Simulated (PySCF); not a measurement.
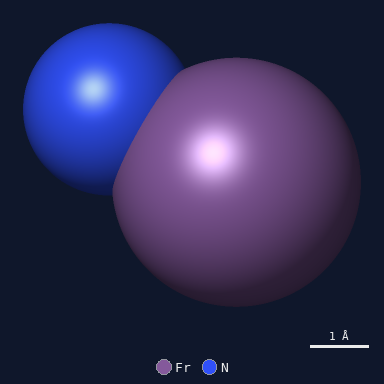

A diatomic species, drawn at its CCSD(T)/cc-pVTZ-DK/X2C (UHF) bond length. The species is neutral and a spin triplet. Singly occupied orbitals: σ↑ π↑. Program: PySCF 2.14.0; spin-free X2C-1e, Gaussian nucleus.

Give the equilibrium distance, the harmonic wavenumber and the dissociation energy to ground-configuration atoms with CCSD(T)/cc-pVTZ-DK/X2C (UHF); CCSD/cc-pVTZ-DK/X2C (UHF); M06-2X/cc-pVTZ-DK/X2C (UKS); M06/cc-pVTZ-DK/X2C (UKS); MP2/cc-pVTZ-DK/X2C (UHF); PBE/cc-pVTZ-DK/X2C (UKS); PBE0/cc-pVTZ-DK/X2C (UKS); SCS-MP2/cc-pVTZ-DK/X2C (UHF); wB97X-V/cc-pVTZ-DK/X2C (UKS).

The species is FrN.

```csv
level,r_e (Å),ω_e (cm⁻¹),D_e (eV)
CCSD(T)/cc-pVTZ-DK/X2C (UHF),2.570,335,0.71
CCSD/cc-pVTZ-DK/X2C (UHF),2.576,335,0.62
M06-2X/cc-pVTZ-DK/X2C (UKS),2.602,331,1.02
M06/cc-pVTZ-DK/X2C (UKS),2.582,327,1.20
MP2/cc-pVTZ-DK/X2C (UHF),2.558,343,0.62
PBE/cc-pVTZ-DK/X2C (UKS),2.540,322,1.31
PBE0/cc-pVTZ-DK/X2C (UKS),2.548,334,1.03
SCS-MP2/cc-pVTZ-DK/X2C (UHF),2.577,339,0.71
wB97X-V/cc-pVTZ-DK/X2C (UKS),2.570,334,1.19
```
